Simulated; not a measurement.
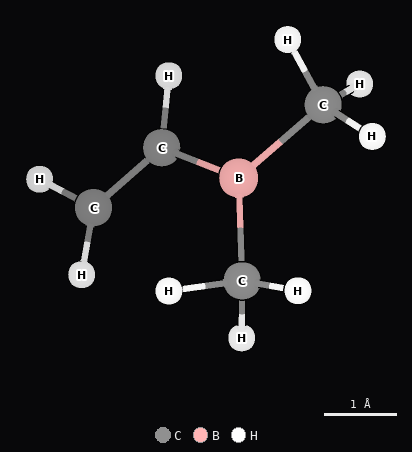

C$_{4}$H$_{9}$B (coarse preliminary run), before the relaxation. Style: ball-and-stick. Shown at a tilt.

The start comes from a force field.

Level of theory: RKS PBE-D4/def2-SVP.

The input:
```yaml
crystal:
  periodic: [false, false, false]
  atoms:
    - {symbol: C, position_ang: [-2.162100, -0.248600, 0.259300]}
    - {symbol: C, position_ang: [-1.214400, 0.310500, -0.473300]}
    - {symbol: B, position_ang: [0.275500, 0.081800, -0.135600]}
    - {symbol: C, position_ang: [0.818900, -0.791500, 1.131500]}
    - {symbol: C, position_ang: [1.417900, 0.739500, -1.069700]}
    - {symbol: H, position_ang: [-2.027800, -0.803400, 1.121200]}
    - {symbol: H, position_ang: [-3.211700, -0.007400, -0.037400]}
    - {symbol: H, position_ang: [-1.409700, 0.939500, -1.345700]}
    - {symbol: H, position_ang: [0.340300, -0.335500, 2.105700]}
    - {symbol: H, position_ang: [1.852600, -0.847600, 1.239400]}
    - {symbol: H, position_ang: [0.340100, -1.832400, 1.040600]}
    - {symbol: H, position_ang: [2.454400, 0.508500, -0.672600]}
    - {symbol: H, position_ang: [1.251900, 0.396900, -2.105200]}
    - {symbol: H, position_ang: [1.261300, 1.860500, -1.029200]}
basis:
  gaussian: {orbitals: def2-SVP}
hamiltonian: {xc: pbe, dispersion: d4}
relax: {f_tol: 0.03, max_steps: 200}
```

Q: Predict the outcome.

A: The atom that moves furthest after the best rigid fit is H9 (1.00 Å). Largest moves by element: H 1.00 Å, C 0.16 Å, B 0.07 Å. Among the contacts that change: C4–H10 1.041 → 1.114 Å, C1–H6 1.034 → 1.104 Å, C4–H9 1.177 → 1.115 Å, B3–C4 1.632 → 1.577 Å. Bond angles that change, for instance: B3–C4–H11 106.5° → 117.0°, C1–C2–H8 123.9° → 116.6°, C2–C1–H7 115.8° → 122.9°. Among other motions, groups turn about B3–C4 by about 55°. The energy falls by 53.2 kJ/mol in 18 accepted moves (22 points after the start). The largest force component goes from 4.7 to 0.025 eV/Å. The line search rejected the trial steps at points 9, 15, 18, 20 of the run, counted from 0. The forces were under the threshold at step 5 (counted from 0), but the run went on from there.

History of the run:

```
step  E − E(0), kJ/mol  largest force component, eV/Å      note
   0              0.00                         4.7250          
   1            -39.64                         1.2800          
   2            -41.19                         0.9480          
   3            -48.01                         0.5532          
   4            -49.84                         0.1131          
   5            -49.90                         0.0194          
   6            -49.92                         0.1595          
   7            -50.01                         0.0859          
   8            -50.15                         0.0504          
   9            -49.63                         0.4198  rejected
  10            -50.24                         0.0528          
  11            -50.30                         0.1234          
  12            -50.65                         0.1713          
  13            -51.34                         0.2129          
  14            -52.35                         0.0867          
  15            -50.56                         0.5668  rejected
  16            -52.68                         0.0743          
  17            -53.00                         0.0290          
  18            -52.91                         0.1737  rejected
  19            -53.09                         0.0536          
  20            -52.68                         0.2002  rejected
  21            -53.15                         0.0085          
  22            -53.18                         0.0248
```

The structure at the end:

```xyz
14

C    -2.2338   -0.3137    0.1311
C    -1.1885    0.2755   -0.4946
B     0.3143    0.0878   -0.0810
C     0.7485   -0.7821    1.1609
C     1.4115    0.8172   -0.9546
H    -2.0823   -0.9791    0.9996
H    -3.2815   -0.1693   -0.1867
H    -1.4293    0.9252   -1.3594
H     1.2942   -0.1271    1.8797
H     1.5045   -1.5371    0.8463
H    -0.0570   -1.3025    1.7162
H     2.4619    0.6592   -0.6394
H     1.3140    0.5038   -2.0192
H     1.2107    1.9130   -0.9700
```

The end point in the same view:

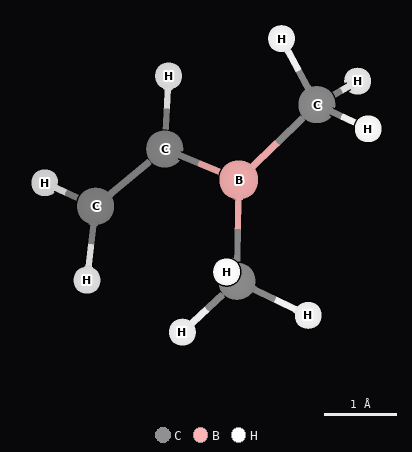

A run of the calculation behind this (14 atoms in its input) needed 26 s of wall time on 4 threads of Arm Neoverse V2. The command was `dft run in.yaml --threads 4 --pin off --events-out ev --progress --plain --max-ram 10444MiB`. The host was shared with other jobs. The program was a development build.
